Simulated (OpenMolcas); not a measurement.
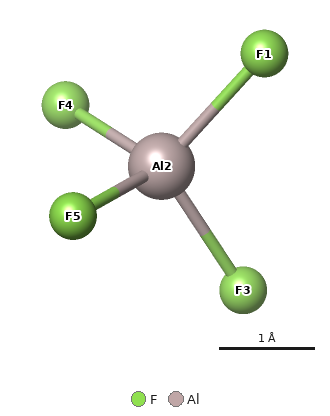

Figure 1. The structure as given in the input (ball-and-stick view, seen at a tilt; atoms are numbered from 1 in the order of the input). Sticks mark near contacts. Bond lengths as drawn: Al–F 1.69 Å.

Excited-state calculation, with input and output: AlF₄ (charge −1) (part 1 of 3)

- system: AlF₄, charge −1, SMILES [F][Al-]([F])([F])[F]
- method: MC-PDFT (ftBLYP)/ANO-XS-VDZP, DKH2 (OpenMolcas 26.06)

The geometry comes from this level: PBE0-D4/def2-TZVPD.

## The program's output
```
--- Start Module: gateway ---

                                              &GATEWAY

                       available to each process: 1.9 GB of memory, 1 thread

++    Symmetry information:
      ---------------------

                    Character Table for C1

                             E
                    a        1  x, y, xy, Rz, z, xz, Ry, yz, Rx, I
--

++    Basis set information:
      ----------------------

      Basis set label: F.ANO-XS...3S2P1D.

      Electronic valence basis set:
      ------------------
      Associated Effective Charge   9.000000 au
      Associated Actual Charge      9.000000 au
      Nuclear Model: Finite nucleus - Gaussian distribution
        Gaussian exponent, Xi/bohr**(-2):  5.35469E+08

      Shell  nPrim  nBasis  Cartesian Spherical Contaminant
         s       8       3        X
         p       4       2        X
         d       1       1                 X

      Basis set label: AL.ANO-XS...4S3P1D.

      Electronic valence basis set:
      ------------------
      Associated Effective Charge  13.000000 au
      Associated Actual Charge     13.000000 au
      Nuclear Model: Finite nucleus - Gaussian distribution
        Gaussian exponent, Xi/bohr**(-2):  4.43360E+08

      Shell  nPrim  nBasis  Cartesian Spherical Contaminant
         s      11       4        X
         p       7       3        X
         d       1       1                 X

      Basis set label: F.ANO-XS...3S2P1D.

      Electronic valence basis set:
      ------------------
      Associated Effective Charge   9.000000 au
      Associated Actual Charge      9.000000 au
      Nuclear Model: Finite nucleus - Gaussian distribution
        Gaussian exponent, Xi/bohr**(-2):  5.35469E+08

      Shell  nPrim  nBasis  Cartesian Spherical Contaminant
         s       8       3        X
         p       4       2        X
         d       1       1                 X
--

++    Molecular structure info:
      -------------------------

                    ************************************************
                    **** Cartesian Coordinates / bohr, angstrom ****
                    ************************************************

     Center  Label                x              y              z                     x              y              z
        1      F1              -0.191807      -0.555579       3.136945             -0.101500      -0.294000       1.660000
        2      AL2              0.000000       0.000000       0.000000              0.000000       0.000000       0.000000
        3      F3              -2.537902       1.692817      -0.937682             -1.343000       0.895800      -0.496200
        4      F4               0.065196      -2.777708      -1.570362              0.034500      -1.469900      -0.831000
        5      F5               2.664325       1.640471      -0.628901              1.409900       0.868100      -0.332800

                    ***************************************
                    *    InterNuclear Distances / bohr    *
                    ***************************************

               1 F1            2 AL2           3 F3            4 F4            5 F5
    1 F1       0.000000
    2 AL2      3.191533        0.000000
    3 F3       5.211721        3.191524        0.000000
    4 F4       5.211780        3.191544        5.211717        0.000000
    5 F5       5.211691        3.191440        5.211646        5.211730        0.000000

                    *******************************************
                    *    InterNuclear Distances / angstrom    *
                    *******************************************

               1 F1            2 AL2           3 F3            4 F4            5 F5
    1 F1       0.000000
    2 AL2      1.688887        0.000000
    3 F3       2.757924        1.688882        0.000000
    4 F4       2.757955        1.688892        2.757922        0.000000
    5 F5       2.757908        1.688837        2.757884        2.757929        0.000000
--

            Nuclear Potential Energy            239.89050612 au

--- Stop Module: gateway /rc=_RC_ALL_IS_WELL_ ---

--- Start Module: seward ---

                                              &SEWARD

                       available to each process: 1.9 GB of memory, 1 thread

               SEWARD will generate:
                  Multipole Moment integrals up to order  2
                  Kinetic Energy integrals
                  Nuclear Attraction integrals (finite nuclei - Gaussian type)
                  One-Electron Hamiltonian integrals
                  Velocity integrals
                  Relativistic Douglas-Kroll-Hess integrals:
                    - Parametrization         : EXP
                    - DKH order of Hamiltonian: 2
                    - DKH order of Properties : 0
                         - multipole moment operators
                         - electric potential operators
                         - contact operators
                  Orbital angular momentum around ( -0.0000   0.0000   0.0000 )
                  Velocity quadrupole around ( -0.0000   0.0000   0.0000 )
                  RI decomposed two-electron repulsion integrals stored Cholesky style
                   - acCD auxiliary basis
                   - CD Threshold:   1.00E-04

                   Integrals are discarded if absolute value <: 1.00E-14
                   Integral cutoff threshold is set to       <: 1.00E-16

            Nuclear Potential Energy            239.89050612 au

      Basis set specifications :
      Symmetry species         a
      Basis functions           74

--- Stop Module: seward /rc=_RC_ALL_IS_WELL_ ---

--- Start Module: rasscf ---

                                              &RASSCF

                       available to each process: 1.9 GB of memory, 1 thread

      Header of the ONEINT file:
      --------------------------

      OrdInt status: non-squared

      Cartesian coordinates in angstrom:
      -----------------------------------------------------
      No.  Label        X            Y            Z
      -----------------------------------------------------
       1   F1        -0.10150000  -0.29400000   1.66000000
       2   AL2        0.00000000   0.00000000   0.00000000
       3   F3        -1.34300000   0.89580000  -0.49620000
       4   F4         0.03450000  -1.46990000  -0.83100000
       5   F5         1.40990000   0.86810000  -0.33280000
      -----------------------------------------------------
      Nuclear repulsion energy =  239.89050612

++    Wave function specifications:
      -----------------------------

      Number of closed shell electrons          44
      Number of electrons in active shells       6
      Max number of holes in RAS1 space          0
      Max nr of electrons in RAS3 space          0
      Number of inactive orbitals               22
      Number of active orbitals                  6
      Number of secondary orbitals              46
      Spin quantum number                      0.0
      State symmetry                             1
--

++    Orbital specifications:
      -----------------------

      Symmetry species                           1
                                                 a
      Frozen orbitals                            0
      Inactive orbitals                         22
      Active orbitals                            6
      RAS1 orbitals                              0
      RAS2 orbitals                              6
      RAS3 orbitals                              0
      Secondary orbitals                        46
      Deleted orbitals                           0
      Number of basis functions                 74
--

++    CI expansion specifications:
      ----------------------------

      Number of CSFs                           175
      Number of spin combinations              210
      Number of determinants                   400
      Number of root(s) required                 5
      Root chosen for geometry opt.              5
      CI roots used                              1     2     3     4     5
      weights                                0.200 0.200 0.200 0.200 0.200
      highest root included in the CI            5
      max. size of the explicit Hamiltonian    175
--

++    Optimization specifications:
      ----------------------------

      RASSCF algorithm: LK RI/DF
      Maximum number of macro iterations       200
      Maximum number of SX iterations          100
      Threshold for RASSCF energy            1.000E-08
      Threshold for max MO rotation          1.000E-01
      Threshold for max BLB element          1.000E-04
      Level shift parameter                  5.000E-01
      Make Quasi-Newton update
--

      The MO-coefficients are taken from the file:
      step2.RasOrb
      Title: RASSCF average (pseudo-natural) orbitals

      Total molecular charge   -1.00

      ************************************************************************************************************************
      *                                            Wave function control section                                             *
      ************************************************************************************************************************

                                         RASSCF iterations: Energy and convergence statistics
                                         ----------------------------------------------------

          iter iter root      energy       change     param      element    value   shift minimum  type update hh:mm:ss
 Nr of preliminary CI iterations:   1
        1   1    4    0  -640.47189272    0.00E+00  -3.24E-05   24  41 1  9.56E-06   0.51   0.00    SX    NO    0:00:00
        2   1    3    0  -640.47189272   -1.12E-09   3.06E-05   28  29 1 -4.90E-06   0.51   0.00    SX    NO    0:00:00
        3   1    3    0  -640.47189273   -7.85E-10   3.07E-05   28  29 1 -4.92E-06   0.51   0.00    SX    NO    0:00:00
        4   1    3    0  -640.47189273   -6.19E-10   3.07E-05   28  29 1 -4.92E-06   0.51   0.00    SX    NO    0:00:00
      Convergence after  4 iterations
        5   1    3    0  -640.47189273   -5.44E-10   3.07E-05   28  29 1 -4.91E-06   0.51   0.00    SX    NO    0:00:00

      ************************************************************************************************************************
                                                      Wave function printout:
                       occupation of active orbitals, and spin coupling of open shells (u,d: Spin up or down)
      ************************************************************************************************************************

      Note: transformation to natural orbitals
      has been made, which may change the order of the CSFs.

      printout of CI-coefficients larger than  0.05 for root  1
      energy=    -640.801758
      conf/sym  111111     Coeff  Weight
             1  222000  -0.97386 0.94841
             5  2u2d00  -0.07738 0.00599
             6  2u20d0  -0.12840 0.01649
            10  u2200d  -0.14932 0.02230
            31  202020   0.05416 0.00293

      printout of CI-coefficients larger than  0.05 for root  2
      energy=    -640.428474
      conf/sym  111111     Coeff  Weight
             2  22ud00  -0.99609 0.99220
            73  20ud20   0.05376 0.00289

      printout of CI-coefficients larger than  0.05 for root  3
      energy=    -640.427098
      conf/sym  111111     Coeff  Weight
             8  u22d00  -0.99565 0.99133
            44  022u0d   0.06235 0.00389
           105  u02d20  -0.05465 0.00299

      printout of CI-coefficients larger than  0.05 for root  4
      energy=    -640.370515
      conf/sym  111111     Coeff  Weight
             5  2u2d00  -0.97726 0.95503
            10  u2200d   0.19117 0.03655

      printout of CI-coefficients larger than  0.05 for root  5
      energy=    -640.331618
      conf/sym  111111     Coeff  Weight
             4  22u00d  -0.99628 0.99257
            77  20u02d  -0.05429 0.00295

      Natural orbitals and occupation numbers for root  1
      sym 1:   1.991853   1.986088   1.999817   0.000232   0.014045   0.007966

      Natural orbitals and occupation numbers for root  2
      sym 1:   1.997496   1.992128   1.003142   0.996880   0.007816   0.002539

      Natural orbitals and occupation numbers for root  3
      sym 1:   0.999055   1.992850   1.999856   1.000562   0.007038   0.000640

      Natural orbitals and occupation numbers for root  4
      sym 1:   1.960539   1.083439   1.999696   0.915629   0.001399   0.039298

      Natural orbitals and occupation numbers for root  5
      sym 1:   1.999099   1.992614   1.000002   0.000580   0.007365   1.000340

      ************************************************************************************************************************
      *                                                    Final results                                                     *
      ************************************************************************************************************************

++    Final optimization conditions:
      ------------------------------

      Average CI energy                            -640.47189273
      RASSCF energy for state  5                   -640.33161814
      Super-CI energy                                -0.00000000
      RASSCF energy change                           -0.00000000
      Max change in MO coefficients               2.832E-05
      Max non-diagonal density matrix element     3.075E-05
      Maximum BLB matrix element                 -4.910E-06
      (orbital pair  28,  29 in symmetry   1)
      Norm of electronic gradient            1.175E-01
--

      Final state energy(ies):
      ------------------------

::    RASSCF root number  1 Total energy:   -640.80175764
::    RASSCF root number  2 Total energy:   -640.42847422
::    RASSCF root number  3 Total energy:   -640.42709826
::    RASSCF root number  4 Total energy:   -640.37051537
::    RASSCF root number  5 Total energy:   -640.33161814
      Von Neumann Entropy (Root   1) =  0.09950

      Mulliken population analysis for root number:  1
      -----------------------------------------------

++    Molecular charges:
      ------------------

      Mulliken charges per centre
      ---------------------------

                F1      AL2     F3      F4      F5
      Total    9.5858 11.6048  9.5884  9.6346  9.5864

      N-E     -0.5858  1.3952 -0.5884 -0.6346 -0.5864

      Total electronic charge=   50.000000

      Total            charge=   -1.000000
--
```

The OpenMolcas run behind this (5 atoms in its input) took 4.5 s of wall time on one thread of Intel Xeon 6975P-C (Granite Rapids). The command was `pymolcas step7.input > step7.log`. The host was shared, so the time is rough.
